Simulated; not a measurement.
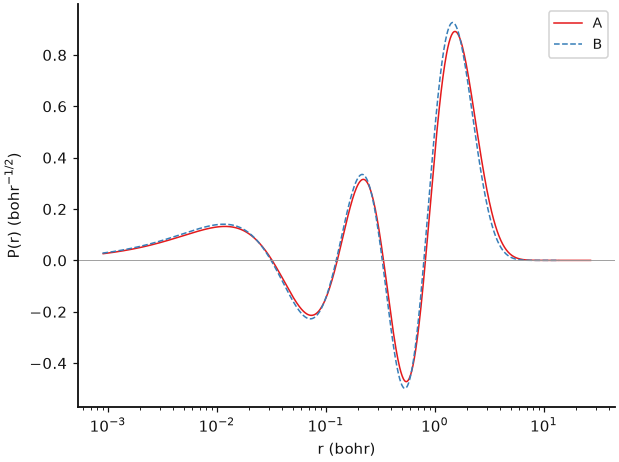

Two nuclei with the same 55 electrons, [Xe] 6s1 (high spin), were computed: Ba⁺; Cs. Method: scalar-relativistic Kohn-Sham, exchange-only LDA, spin-polarised, spherical densities, finite nucleus; computed with the in-house radial solver.

The plot shows P(r) = r R(r) of the 5s down orbital in both runs (large components where relativistic).

> Which curve belongs to which run?

A is Cs (⟨r⟩ = 1.74 bohr, eigenvalue −25.6 eV); B is Ba⁺ (⟨r⟩ = 1.63 bohr, eigenvalue −38.1 eV). The larger nuclear charge pulls the orbital in.

Of two timed runs behind this, the shorter took 7.8 s of wall time and the longer 10 s, on one thread (processor not recorded).
